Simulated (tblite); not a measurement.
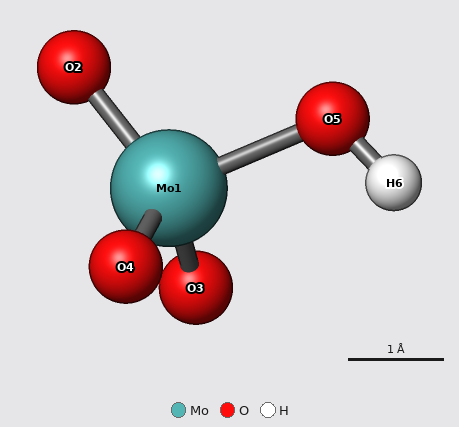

*The structure as given in the input (ball-and-stick view, seen at a tilt; atoms are numbered from 1 in the order of the input). Sticks mark near contacts.*

Bond lengths as drawn: H–O 0.96 Å and Mo–O 1.66 to 1.92 Å.

## Frequency calculation, with input and output: MoHO4 (charge −1)

System: MoHO4, charge −1, SMILES [O]=[Mo-](=[O])(=[O])[OH].
Method: GFN2-xTB, R-SCC (tblite 0.8.0).

The geometry was optimised with GFN2-xTB.

Input (job.py)
```python
import json
import numpy as np
from tblite.interface import Calculator
from tblite.interface import symbols_to_numbers
from ase.data import atomic_masses

symbols = list(map(str, np.loadtxt("input.xyz", skiprows=2, usecols=0, dtype=str, ndmin=1)))
numbers = np.array(symbols_to_numbers(symbols))
positions = np.loadtxt("input.xyz", skiprows=2, usecols=(1, 2, 3), ndmin=2) / 0.52917721

tb = Calculator("GFN2-xTB", numbers, positions, charge=-1, uhf=0)
tb.set("verbosity", 0)
tb.set("accuracy", 0.01)
result = tb.singlepoint()
h = 0.005  # bohr
n = positions.size
H, D = np.zeros((n, n)), np.zeros((n, 3))
for a in range(n):
    g, d = [], []
    for sign in (1, -1):
        x = positions.ravel().copy()
        x[a] += sign * h
        tb.update(x.reshape(-1, 3))
        y = tb.singlepoint()
        g.append(y.get('gradient').ravel())
        d.append(y.get('dipole'))
    H[a], D[a] = (g[0] - g[1]) / (2 * h), (d[0] - d[1]) / (2 * h)
mass = np.repeat(atomic_masses[numbers], 3)
H = (H + H.T) / 2 / np.sqrt(np.outer(mass, mass))
# project out translations and rotations
com = positions - atomic_masses[numbers] @ positions / atomic_masses[numbers].sum()
T = [np.tile(v, len(numbers)) for v in np.eye(3)] + [np.cross(com, v).ravel() for v in np.eye(3)]
U, sv, _ = np.linalg.svd((np.array(T) * np.sqrt(mass)).T)
Q = U[:, (sv > 1e-3 * sv.max()).sum():]
w, V = np.linalg.eigh(Q.T @ H @ Q)
freq = np.sign(w) * np.sqrt(np.abs(w)) * 5140.487
inten = (((Q @ V).T / np.sqrt(mass)) @ D) ** 2
inten = inten.sum(axis=1) * 974.88
print(f"E = {result.get('energy'):.8f} Eh, max gradient {np.abs(result.get('gradient')).max():.2e} Eh/bohr")
print("mode   frequency/cm^-1   IR/(km/mol)")
for i, (v, s) in enumerate(zip(freq, inten), 1):
    print(f"{i:4d} {v:14.2f} {s:14.3f}")
zpe = freq[freq > 0].sum() / 2 / 219474.63
print(f"imaginary modes: {(freq < -10).sum()}, zero-point energy {zpe:.6f} Eh = {zpe * 627.5095:.4f} kcal/mol")
out = {k: np.asarray(result.get(k)).tolist() for k in ("energy", "gradient", "charges", "dipole", "orbital-energies", "orbital-occupations")}
out.update(symbols=symbols, positions=(positions * 0.529177210903).tolist(), frequencies=freq.tolist(), intensities=inten.tolist(), zpe=zpe)
json.dump(out, open("results.json", "w"))
```

File input.xyz
```
6
start geometry
Mo     0.197715     0.341789     0.318350
O      0.146546     0.286994     1.979457
O      1.734396     0.243119    -0.316646
O     -0.645428     1.615743    -0.345377
O     -0.700428    -1.223802    -0.336367
H     -0.732802    -1.263833    -1.299408
```

Machine: 1 thread of Intel Xeon @ 2.50GHz (Skylake/Cascade Lake), 189 GiB of memory available, shared host.

Launch command:
```bash
python job.py
```

Output
```
E = -19.16253691 Eh, max gradient 1.70e-05 Eh/bohr
mode   frequency/cm^-1   IR/(km/mol)
   1          98.24         86.453
   2         184.04         35.492
   3         237.86        127.720
   4         266.12         66.500
   5         275.09         71.481
   6         286.59         34.824
   7         373.96        137.597
   8         490.31         70.235
   9         804.08         25.134
  10         860.18        133.305
  11         873.07        138.024
  12        3524.43         13.877
imaginary modes: 0, zero-point energy 0.018849 Eh = 11.8282 kcal/mol
```

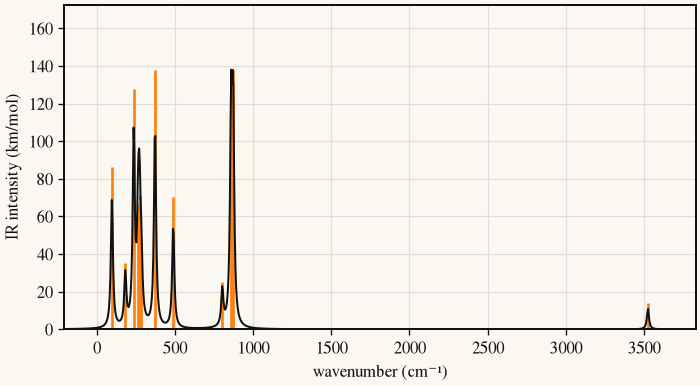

*Harmonic infrared spectrum, unscaled: sticks (degenerate modes added up, dark ones marked on the axis) with a Lorentzian envelope of 16 cm⁻¹ full width, scaled to the tallest stick.*

12 modes from 98 to 3524 cm⁻¹, none imaginary. The strongest line is at 873 cm⁻¹ (138 km/mol). All modes, in cm⁻¹ (km/mol): 98 (86), 184 (35), 238 (128), 266 (66), 275 (71), 287 (35), 374 (138), 490 (70), 804 (25), 860 (133), 873 (138), 3524 (13.9).

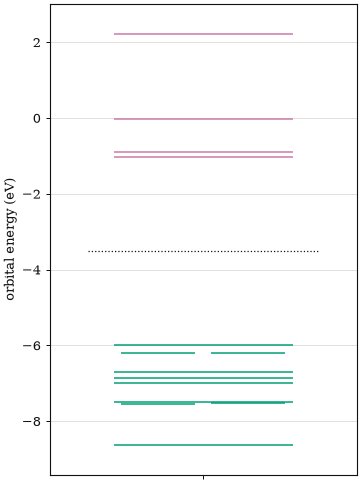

*Orbital energies near the frontier; the dotted line parts filled from empty levels, and levels within 0.02 eV of each other stand side by side.*

Highest filled −5.98 eV, lowest empty −1.02 eV, 4.96 eV apart.

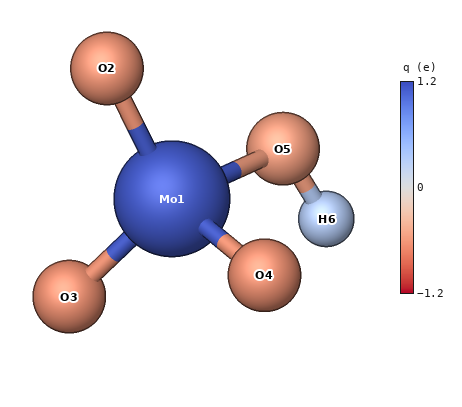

*Mulliken charges, as the colour of each atom (ball-and-stick view, seen at an oblique angle; atoms are numbered from 1 in the order of the input).*

By element: Mo +1.10, O −0.62 to −0.55 and H +0.30 e.

Key numbers

| quantity | value |
| --- | --- |
| outcome | converged |
| total energy | −19.162537 hartree |
| basis functions | 26 |
| largest force | 0.001 eV/Å |
| HOMO | −5.98 eV |
| LUMO | −1.02 eV |
| zero-point energy | 0.018849 hartree |
| wavenumbers, lowest and highest | 98 and 3524 cm⁻¹ |
| wall time | 0.76 s |
| peak memory | 0.068 GiB |
